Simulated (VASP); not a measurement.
# Vibrational modes of Al₃GaAs₄

Al₃GaAs₄ in the cubic space group P4̄3m. Drawn are two of the zone-centre modes. The arrows give direction and relative size of each atom's displacement. Modes computed with LDA in VASP, at the computed lattice constants.

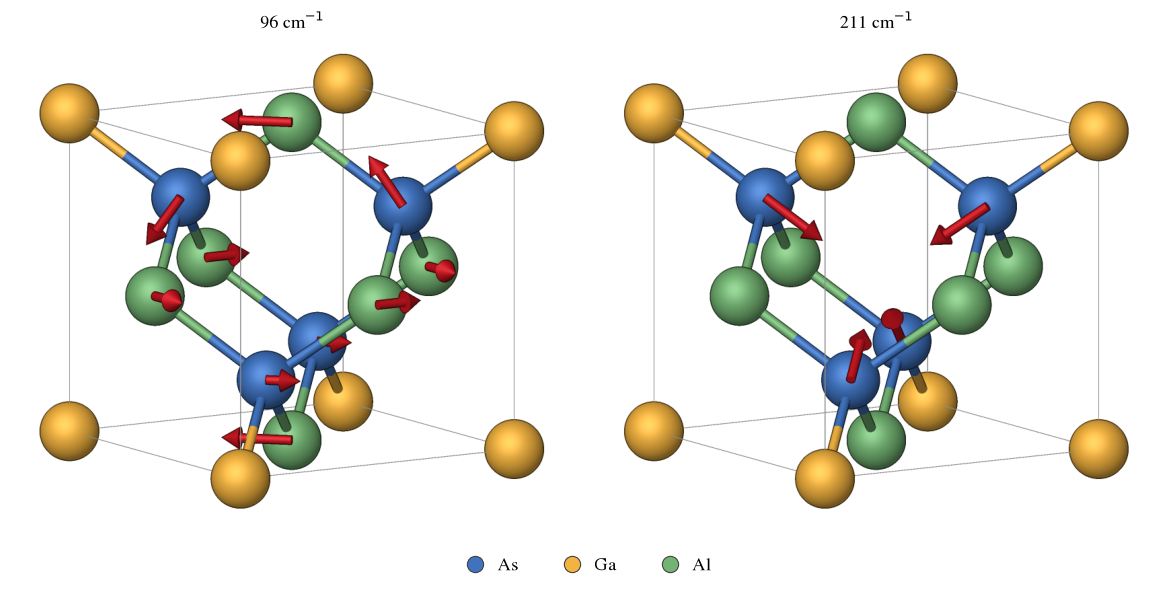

- The mode at 96 cm⁻¹ is threefold, so the motion can also point elsewhere; in it only As and Al atoms move.
- The mode at 211 cm⁻¹: only As atoms move.

This is a hypothetical crystal: its structure was drawn up for calculations, not measured.

Cost of the run (VASP, finite displacements, LDA, Al3GaAs4, 8 atoms, k-mesh 4×4×4, cutoff 500 eV): 84 s of wall time on 16 MPI ranks of AMD EPYC 7R43 (Zen 3), shared host.
